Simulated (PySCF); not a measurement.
# TMS (C4H12Si): NMR shifts in solvents

Aim: compute the NMR shifts of TMS (C4H12Si) (`C[Si](C)(C)C`), and see what a dielectric continuum does where one was used.

Computed with PySCF 2.14.0, with density-fitted response routines of our own, on a single molecule, in the gas phase or a continuum. Atoms count from 0, in the outputs and in this text.

**1. The starting structure**

17 atoms, charge 0, multiplicity 1; geometry from: GFN2-xTB.

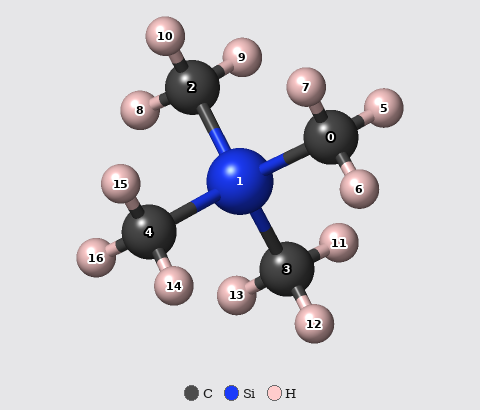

The starting geometry (carbon dark grey, silicon blue, hydrogen pink), atoms numbered; sticks join atoms by distance.

**2. NMR shieldings: wB97X-D/pcSseg-1 in cyclohexane**

The job: settings as JSON, then the geometry in Å.

```
{"job": {"kind": "nmr", "xc": "wB97X-D", "basis": "pcSseg-1", "solvent": "cyclohexane", "pop": false}, "charge": 0, "multiplicity": 1}
C     -0.406572    -1.213421    -1.419378
Si    -0.001168    -0.000673    -0.001754
C      0.008130     1.785545    -0.675355
C     -1.319794    -0.154927     1.370252
C      1.716091    -0.415535     0.721562
H     -1.379676    -1.003559    -1.853159
H     -0.418731    -2.241638    -1.070248
H      0.327027    -1.147965    -2.217335
H      0.242457     2.501867     0.106393
H     -0.958122     2.057909    -1.089187
H      0.746490     1.907664    -1.462097
H     -2.312057     0.075313     0.994143
H     -1.350945    -1.160472     1.779082
H     -1.116988     0.525824     2.191677
H      1.746276    -1.426357     1.117085
H      2.493128    -0.336762    -0.032799
H      1.977455     0.259220     1.531210
```

Level: GIAO wB97X-D/pcSseg-1 NMR shielding, non-relativistic, IEF-PCM cyclohexane.

Run with:

```sh
$ OMP_NUM_THREADS=1 python probes_run.py task.json out
```

One launch serves the whole session: the jobs run in the order shown.

Output:

```text
coarse grid: 13408 points
cycle   1  E = -449.0315385383  dE =  1.280e-01  |g| = 3.868e-01  |ddm| = 3.355e+00
cycle   2  E = -449.0534246783  dE = -2.189e-02  |g| = 2.710e-01  |ddm| = 4.716e-01
cycle   3  E = -449.0710851868  dE = -1.766e-02  |g| = 1.541e-02  |ddm| = 1.862e-01
cycle   4  E = -449.0711917565  dE = -1.066e-04  |g| = 1.462e-03  |ddm| = 3.859e-02
cycle   5  E = -449.0711927639  dE = -1.007e-06  |g| = 5.956e-04  |ddm| = 5.431e-03
final grid: 121224 points
cycle   6  E = -449.1054130857  dE = -1.820e-04  |g| = 3.728e-03  |ddm| = 3.496e-02
cycle   7  E = -449.1054166644  dE = -3.579e-06  |g| = 1.998e-03  |ddm| = 6.476e-03
cycle   8  E = -449.1054175098  dE = -8.454e-07  |g| = 4.483e-04  |ddm| = 1.611e-03
cycle   9  E = -449.1054175841  dE = -7.429e-08  |g| = 1.084e-04  |ddm| = 8.419e-04
cycle  10  E = -449.1054175876  dE = -3.459e-09  |g| = 2.024e-05  |ddm| = 1.715e-04
cycle  11  E = -449.1054175877  dE = -1.742e-10  |g| = 1.066e-05  |ddm| = 5.880e-05
converged SCF energy = -449.1054175877

GIAO shielding tensors (ppm)
atom      isotropic    diamagn.    paramagn.     s11        s22        s33       span
  0 C      187.448     255.199     -67.750    184.662    184.736    192.947      8.285
  1 Si     350.568     880.439    -529.871    350.264    350.538    350.903      0.639
  2 C      187.411     255.212     -67.801    184.595    184.700    192.937      8.342
  3 C      187.413     255.196     -67.782    184.616    184.668    192.955      8.339
  4 C      187.412     255.204     -67.792    184.585    184.700    192.951      8.366
  5 H       31.819      31.833      -0.014     27.543     29.221     38.692     11.148
  6 H       31.816      31.829      -0.013     27.538     29.214     38.697     11.159
  7 H       31.820      31.836      -0.016     27.547     29.224     38.689     11.142
  8 H       31.823      31.853      -0.030     27.550     29.228     38.690     11.140
  9 H       31.822      31.844      -0.022     27.552     29.220     38.693     11.141
 10 H       31.824      31.849      -0.025     27.552     29.225     38.694     11.142
 11 H       31.824      31.842      -0.018     27.549     29.219     38.703     11.153
 12 H       31.820      31.839      -0.019     27.547     29.216     38.696     11.150
 13 H       31.821      31.850      -0.030     27.552     29.230     38.679     11.127
 14 H       31.822      31.847      -0.025     27.553     29.218     38.695     11.141
 15 H       31.823      31.846      -0.023     27.549     29.222     38.699     11.150
 16 H       31.825      31.857      -0.032     27.554     29.232     38.688     11.133
```

Wall time 15 s (1 thread, shared host).

Shifts follow as δ = σ(reference) − σ, with reference shieldings (ppm) from runs at the same level and on the same kind of geometry: 1H TMS 31.82, 13C TMS 187.4, 29Si TMS 350.6. The references are single molecules in the same continuum. This molecule is itself the reference for 13C, 1H, 29Si, where its shift is zero by definition. Atoms listed in one row are averaged.

```csv
atoms,environment,σ (ppm),δ (ppm)
"C0, C2, C3, C4",methyl carbon bonded to Si,187.4,0.0
"H5, H6, H7, H8, H9 and 7 more",hydrogen on a methyl carbon bonded to Si,31.82,0.00
Si1,silicon bonded to 4 C,350.6,0.0
```

**3. Nuclear shieldings: LC-wPBE/pcSseg-1 in cyclohexane**

Same as in step 2 but for these lines:

```diff
@@ -1,2 +1,2 @@
-{"job": {"kind": "nmr", "xc": "wB97X-D", "basis": "pcSseg-1", "solvent": "cyclohexane", "pop": false}, "charge": 0, "multiplicity": 1}
+{"job": {"kind": "nmr", "xc": "LC-wPBE", "basis": "pcSseg-1", "solvent": "cyclohexane", "pop": false}, "charge": 0, "multiplicity": 1}
 C     -0.406572    -1.213421    -1.419378
```

Method: GIAO LC-wPBE/pcSseg-1 NMR shielding, non-relativistic, IEF-PCM cyclohexane.

Output:

```text
coarse grid: 13408 points
cycle   1  E = -448.9071349007  dE =  2.006e-01  |g| = 3.286e-01  |ddm| = 3.322e+00
cycle   2  E = -448.9301089941  dE = -2.297e-02  |g| = 1.792e-01  |ddm| = 3.868e-01
cycle   3  E = -448.9374692274  dE = -7.360e-03  |g| = 2.686e-02  |ddm| = 1.349e-01
cycle   4  E = -448.9377330518  dE = -2.638e-04  |g| = 1.958e-03  |ddm| = 5.344e-02
cycle   5  E = -448.9377349330  dE = -1.881e-06  |g| = 6.617e-04  |ddm| = 7.469e-03
final grid: 121224 points
cycle   6  E = -448.9771817502  dE = -4.483e-05  |g| = 5.744e-03  |ddm| = 2.086e-02
cycle   7  E = -448.9771855071  dE = -3.757e-06  |g| = 3.650e-03  |ddm| = 5.156e-03
cycle   8  E = -448.9771881929  dE = -2.686e-06  |g| = 1.733e-04  |ddm| = 2.149e-03
cycle   9  E = -448.9771882058  dE = -1.292e-08  |g| = 6.609e-05  |ddm| = 4.371e-04
cycle  10  E = -448.9771882070  dE = -1.135e-09  |g| = 1.063e-05  |ddm| = 1.046e-04
cycle  11  E = -448.9771882070  dE = -7.685e-11  |g| = 2.048e-06  |ddm| = 5.213e-05
converged SCF energy = -448.9771882070

GIAO shielding tensors (ppm)
atom      isotropic    diamagn.    paramagn.     s11        s22        s33       span
  0 C      191.388     255.503     -64.115    188.885    188.958    196.321      7.436
  1 Si     356.679     880.250    -523.571    356.365    356.658    357.014      0.650
  2 C      191.352     255.514     -64.162    188.823    188.924    196.309      7.486
  3 C      191.354     255.499     -64.145    188.844    188.894    196.325      7.481
  4 C      191.354     255.509     -64.155    188.815    188.922    196.324      7.510
  5 H       31.767      31.753       0.014     27.331     29.081     38.888     11.557
  6 H       31.764      31.749       0.015     27.326     29.073     38.893     11.567
  7 H       31.767      31.758       0.010     27.334     29.084     38.884     11.549
  8 H       31.771      31.773      -0.002     27.337     29.088     38.886     11.549
  9 H       31.769      31.764       0.005     27.340     29.079     38.888     11.549
 10 H       31.772      31.769       0.003     27.341     29.085     38.890     11.549
 11 H       31.771      31.762       0.009     27.337     29.079     38.898     11.561
 12 H       31.767      31.759       0.008     27.335     29.076     38.892     11.557
 13 H       31.768      31.771      -0.003     27.340     29.090     38.875     11.536
 14 H       31.770      31.767       0.003     27.341     29.077     38.891     11.550
 15 H       31.771      31.767       0.004     27.337     29.082     38.894     11.557
 16 H       31.772      31.777      -0.005     27.342     29.091     38.884     11.542
```

Run time: 14 s. Hardware: 1 thread, shared host.

In short: δ C0 0.0, Si1 0.0, H5 0.00 ppm (means over like atoms).

**4. Nuclear shieldings: HSE06/pcSseg-1 in cyclohexane**

Same as in step 3 but for these lines:

```diff
@@ -1,2 +1,2 @@
-{"job": {"kind": "nmr", "xc": "LC-wPBE", "basis": "pcSseg-1", "solvent": "cyclohexane", "pop": false}, "charge": 0, "multiplicity": 1}
+{"job": {"kind": "nmr", "xc": "HSE06", "basis": "pcSseg-1", "solvent": "cyclohexane", "pop": false}, "charge": 0, "multiplicity": 1}
 C     -0.406572    -1.213421    -1.419378
```

Level: GIAO HSE06/pcSseg-1 NMR shielding, non-relativistic, IEF-PCM cyclohexane.

Output:

```text
coarse grid: 13408 points
cycle   1  E = -448.7245576227  dE = -7.723e-03  |g| = 6.183e-01  |ddm| = 3.434e+00
cycle   2  E = -448.6916765075  dE =  3.288e-02  |g| = 7.059e-01  |ddm| = 1.069e+00
cycle   3  E = -448.8241376671  dE = -1.325e-01  |g| = 1.342e-02  |ddm| = 6.044e-01
cycle   4  E = -448.8241714783  dE = -3.381e-05  |g| = 8.661e-03  |ddm| = 2.780e-02
cycle   5  E = -448.8241908265  dE = -1.935e-05  |g| = 3.129e-04  |ddm| = 1.119e-02
cycle   6  E = -448.8241908574  dE = -3.090e-08  |g| = 7.769e-05  |ddm| = 5.010e-04
final grid: 121224 points
cycle   7  E = -448.8580248568  dE = -3.216e-05  |g| = 7.571e-03  |ddm| = 2.260e-02
cycle   8  E = -448.8580193861  dE =  5.471e-06  |g| = 8.731e-03  |ddm| = 1.215e-02
cycle   9  E = -448.8580384944  dE = -1.911e-05  |g| = 2.349e-04  |ddm| = 6.603e-03
cycle  10  E = -448.8580384997  dE = -5.295e-09  |g| = 4.902e-05  |ddm| = 2.071e-04
cycle  11  E = -448.8580385002  dE = -4.453e-10  |g| = 2.103e-05  |ddm| = 7.828e-05
converged SCF energy = -448.8580385002

GIAO shielding tensors (ppm)
atom      isotropic    diamagn.    paramagn.     s11        s22        s33       span
  0 C      186.616     254.602     -67.985    183.460    183.543    192.846      9.387
  1 Si     346.304     880.648    -534.344    345.983    346.284    346.646      0.663
  2 C      186.579     254.614     -68.035    183.396    183.505    192.837      9.441
  3 C      186.583     254.600     -68.016    183.424    183.471    192.854      9.430
  4 C      186.581     254.606     -68.025    183.386    183.506    192.852      9.465
  5 H       31.706      31.646       0.059     27.437     29.106     38.573     11.136
  6 H       31.703      31.642       0.060     27.432     29.099     38.578     11.147
  7 H       31.707      31.651       0.056     27.441     29.110     38.570     11.129
  8 H       31.710      31.666       0.044     27.444     29.114     38.572     11.128
  9 H       31.708      31.657       0.051     27.446     29.105     38.574     11.128
 10 H       31.711      31.662       0.049     27.446     29.111     38.575     11.129
 11 H       31.710      31.656       0.055     27.443     29.104     38.584     11.141
 12 H       31.707      31.653       0.054     27.441     29.102     38.578     11.137
 13 H       31.707      31.663       0.044     27.446     29.115     38.561     11.115
 14 H       31.709      31.660       0.049     27.447     29.103     38.576     11.129
 15 H       31.710      31.660       0.050     27.443     29.107     38.579     11.136
 16 H       31.712      31.670       0.042     27.448     29.117     38.570     11.121
```

Wall time 16 s (1 thread, shared host).

In short: δ C0 0.0, Si1 0.0, H5 0.00 ppm (means over like atoms).

**5. Shielding tensors: revPBE/pcSseg-1 in cyclohexane**

Same as in step 4 but for these lines:

```diff
@@ -1,2 +1,2 @@
-{"job": {"kind": "nmr", "xc": "HSE06", "basis": "pcSseg-1", "solvent": "cyclohexane", "pop": false}, "charge": 0, "multiplicity": 1}
+{"job": {"kind": "nmr", "xc": "revPBE", "basis": "pcSseg-1", "solvent": "cyclohexane", "pop": false}, "charge": 0, "multiplicity": 1}
 C     -0.406572    -1.213421    -1.419378
```

With the program's defaults for keys left out, this is: GIAO revPBE/pcSseg-1 NMR shielding, non-relativistic, IEF-PCM cyclohexane.

Output:

```text
coarse grid: 13408 points
cycle   1  E = -448.8348610773  dE = -3.670e-02  |g| = 8.066e-01  |ddm| = 3.511e+00
cycle   2  E = -448.6341878091  dE =  2.007e-01  |g| = 1.157e+00  |ddm| = 1.758e+00
cycle   3  E = -449.0060515751  dE = -3.719e-01  |g| = 2.861e-02  |ddm| = 1.133e+00
cycle   4  E = -449.0062009196  dE = -1.493e-04  |g| = 1.929e-02  |ddm| = 6.099e-02
cycle   5  E = -449.0063097187  dE = -1.088e-04  |g| = 8.944e-04  |ddm| = 2.532e-02
cycle   6  E = -449.0063097639  dE = -4.528e-08  |g| = 3.000e-04  |ddm| = 8.384e-04
final grid: 121224 points
cycle   7  E = -449.0411098019  dE = -3.402e-05  |g| = 1.372e-02  |ddm| = 3.187e-02
cycle   8  E = -449.0410528457  dE =  5.696e-05  |g| = 2.008e-02  |ddm| = 2.815e-02
cycle   9  E = -449.0411576772  dE = -1.048e-04  |g| = 6.107e-04  |ddm| = 1.689e-02
cycle  10  E = -449.0411577049  dE = -2.766e-08  |g| = 7.446e-05  |ddm| = 3.454e-04
cycle  11  E = -449.0411577058  dE = -8.814e-10  |g| = 4.481e-05  |ddm| = 1.398e-04
cycle  12  E = -449.0411577063  dE = -5.462e-10  |g| = 9.659e-06  |ddm| = 4.984e-05
converged SCF energy = -449.0411577063

GIAO shielding tensors (ppm)
atom      isotropic    diamagn.    paramagn.     s11        s22        s33       span
  0 C      183.072     253.316     -70.245    179.713    179.801    189.700      9.987
  1 Si     336.359     881.428    -545.069    336.039    336.341    336.696      0.658
  2 C      183.037     253.327     -70.290    179.653    179.763    189.696     10.043
  3 C      183.043     253.313     -70.269    179.687    179.729    189.714     10.028
  4 C      183.040     253.319     -70.278    179.644    179.767    189.711     10.067
  5 H       31.754      31.672       0.083     27.722     29.279     38.263     10.541
  6 H       31.752      31.668       0.084     27.717     29.272     38.268     10.551
  7 H       31.756      31.676       0.080     27.726     29.283     38.259     10.534
  8 H       31.759      31.691       0.068     27.729     29.286     38.262     10.533
  9 H       31.757      31.683       0.075     27.731     29.277     38.263     10.533
 10 H       31.760      31.687       0.072     27.731     29.283     38.265     10.534
 11 H       31.759      31.681       0.079     27.728     29.277     38.273     10.546
 12 H       31.756      31.679       0.077     27.726     29.275     38.268     10.542
 13 H       31.756      31.688       0.068     27.730     29.288     38.251     10.520
 14 H       31.758      31.685       0.072     27.732     29.276     38.266     10.534
 15 H       31.759      31.685       0.074     27.728     29.280     38.269     10.541
 16 H       31.760      31.694       0.066     27.733     29.289     38.260     10.527
```

It took 10 s on 1 thread, shared host.

This run: δ C0 0.0, Si1 0.0, H5 0.00 ppm (means over like atoms).

**6. Nuclear shieldings: OLYP/pcSseg-1 in cyclohexane**

Same as in step 5 but for these lines:

```diff
@@ -1,2 +1,2 @@
-{"job": {"kind": "nmr", "xc": "revPBE", "basis": "pcSseg-1", "solvent": "cyclohexane", "pop": false}, "charge": 0, "multiplicity": 1}
+{"job": {"kind": "nmr", "xc": "OLYP", "basis": "pcSseg-1", "solvent": "cyclohexane", "pop": false}, "charge": 0, "multiplicity": 1}
 C     -0.406572    -1.213421    -1.419378
```

Method: GIAO OLYP/pcSseg-1 NMR shielding, non-relativistic, IEF-PCM cyclohexane.

Output:

```text
coarse grid: 13408 points
cycle   1  E = -448.8713799422  dE = -5.065e-02  |g| = 7.923e-01  |ddm| = 3.507e+00
cycle   2  E = -448.6701777062  dE =  2.012e-01  |g| = 1.143e+00  |ddm| = 1.888e+00
cycle   3  E = -449.0415405836  dE = -3.714e-01  |g| = 3.030e-02  |ddm| = 1.224e+00
cycle   4  E = -449.0417072705  dE = -1.667e-04  |g| = 2.068e-02  |ddm| = 6.779e-02
cycle   5  E = -449.0418342490  dE = -1.270e-04  |g| = 1.682e-03  |ddm| = 2.791e-02
cycle   6  E = -449.0418344735  dE = -2.245e-07  |g| = 3.848e-04  |ddm| = 1.626e-03
final grid: 121224 points
cycle   7  E = -449.0638908221  dE = -6.890e-05  |g| = 1.285e-02  |ddm| = 3.495e-02
cycle   8  E = -449.0638532696  dE =  3.755e-05  |g| = 1.670e-02  |ddm| = 2.732e-02
cycle   9  E = -449.0639268893  dE = -7.362e-05  |g| = 1.629e-03  |ddm| = 1.653e-02
cycle  10  E = -449.0639272932  dE = -4.039e-07  |g| = 1.291e-04  |ddm| = 1.074e-03
cycle  11  E = -449.0639272967  dE = -3.507e-09  |g| = 5.548e-05  |ddm| = 2.204e-04
cycle  12  E = -449.0639272976  dE = -8.750e-10  |g| = 1.313e-05  |ddm| = 6.867e-05
converged SCF energy = -449.0639272976

GIAO shielding tensors (ppm)
atom      isotropic    diamagn.    paramagn.     s11        s22        s33       span
  0 C      183.665     252.593     -68.928    180.211    180.299    190.485     10.274
  1 Si     344.480     881.192    -536.712    344.166    344.462    344.811      0.645
  2 C      183.632     252.605     -68.973    180.152    180.258    190.484     10.332
  3 C      183.638     252.590     -68.951    180.189    180.224    190.502     10.313
  4 C      183.634     252.595     -68.960    180.144    180.263    190.497     10.353
  5 H       31.731      31.612       0.119     27.740     29.259     38.194     10.454
  6 H       31.729      31.609       0.120     27.736     29.252     38.199     10.463
  7 H       31.732      31.617       0.116     27.744     29.263     38.191     10.447
  8 H       31.735      31.632       0.103     27.747     29.266     38.194     10.447
  9 H       31.734      31.623       0.110     27.749     29.257     38.194     10.446
 10 H       31.736      31.628       0.108     27.750     29.263     38.196     10.447
 11 H       31.736      31.621       0.115     27.746     29.257     38.205     10.458
 12 H       31.733      31.620       0.113     27.745     29.255     38.200     10.455
 13 H       31.732      31.629       0.104     27.748     29.267     38.182     10.434
 14 H       31.734      31.626       0.108     27.750     29.256     38.197     10.447
 15 H       31.735      31.625       0.110     27.747     29.260     38.200     10.454
 16 H       31.737      31.634       0.102     27.750     29.269     38.191     10.441
```

Wall time 10 s (1 thread, shared host).

Key values: δ C0 0.0, Si1 0.0, H5 0.00 ppm (means over like atoms).

**7. NMR shieldings: HCTH407/pcSseg-1 in cyclohexane**

Same as in step 6 but for these lines:

```diff
@@ -1,2 +1,2 @@
-{"job": {"kind": "nmr", "xc": "OLYP", "basis": "pcSseg-1", "solvent": "cyclohexane", "pop": false}, "charge": 0, "multiplicity": 1}
+{"job": {"kind": "nmr", "xc": "HCTH407", "basis": "pcSseg-1", "solvent": "cyclohexane", "pop": false}, "charge": 0, "multiplicity": 1}
 C     -0.406572    -1.213421    -1.419378
```

Method: GIAO HCTH407/pcSseg-1 NMR shielding, non-relativistic, IEF-PCM cyclohexane.

Output:

```text
coarse grid: 13408 points
cycle   1  E = -449.0094628706  dE = -5.954e-02  |g| = 7.986e-01  |ddm| = 3.515e+00
cycle   2  E = -448.8256423113  dE =  1.838e-01  |g| = 1.124e+00  |ddm| = 1.750e+00
cycle   3  E = -449.1829244780  dE = -3.573e-01  |g| = 3.011e-02  |ddm| = 1.114e+00
cycle   4  E = -449.1831135710  dE = -1.891e-04  |g| = 1.900e-02  |ddm| = 6.789e-02
cycle   5  E = -449.1832211372  dE = -1.076e-04  |g| = 2.015e-03  |ddm| = 2.595e-02
cycle   6  E = -449.1832214547  dE = -3.175e-07  |g| = 3.232e-04  |ddm| = 2.204e-03
final grid: 121224 points
cycle   7  E = -449.2065715261  dE = -8.832e-05  |g| = 8.361e-03  |ddm| = 3.818e-02
cycle   8  E = -449.2065559279  dE =  1.560e-05  |g| = 1.099e-02  |ddm| = 1.824e-02
cycle   9  E = -449.2065880080  dE = -3.208e-05  |g| = 9.975e-04  |ddm| = 1.033e-02
cycle  10  E = -449.2065881436  dE = -1.355e-07  |g| = 9.940e-05  |ddm| = 6.449e-04
cycle  11  E = -449.2065881451  dE = -1.524e-09  |g| = 5.164e-05  |ddm| = 1.462e-04
cycle  12  E = -449.2065881458  dE = -7.510e-10  |g| = 9.282e-06  |ddm| = 6.122e-05
converged SCF energy = -449.2065881458

GIAO shielding tensors (ppm)
atom      isotropic    diamagn.    paramagn.     s11        s22        s33       span
  0 C      183.995     252.887     -68.893    180.355    180.444    191.185     10.829
  1 Si     343.310     881.574    -538.265    343.000    343.289    343.640      0.641
  2 C      183.959     252.899     -68.940    180.292    180.401    191.183     10.891
  3 C      183.965     252.883     -68.917    180.329    180.367    191.201     10.872
  4 C      183.961     252.889     -68.928    180.283    180.405    191.195     10.912
  5 H       31.659      31.567       0.091     27.647     29.170     38.159     10.513
  6 H       31.657      31.564       0.092     27.643     29.163     38.165     10.522
  7 H       31.660      31.572       0.088     27.651     29.174     38.156     10.506
  8 H       31.663      31.588       0.075     27.654     29.177     38.159     10.505
  9 H       31.661      31.579       0.083     27.656     29.168     38.160     10.504
 10 H       31.664      31.584       0.080     27.657     29.174     38.161     10.505
 11 H       31.664      31.576       0.087     27.653     29.168     38.170     10.517
 12 H       31.661      31.575       0.085     27.652     29.166     38.165     10.513
 13 H       31.660      31.585       0.076     27.655     29.178     38.147     10.492
 14 H       31.662      31.582       0.080     27.657     29.167     38.162     10.505
 15 H       31.663      31.581       0.082     27.654     29.171     38.166     10.512
 16 H       31.665      31.591       0.074     27.658     29.180     38.156     10.498
```

It took 10 s on 1 thread, shared host.

This run: δ C0 0.0, Si1 0.0, H5 0.00 ppm (means over like atoms).

(Continued in part 2 of 2.)
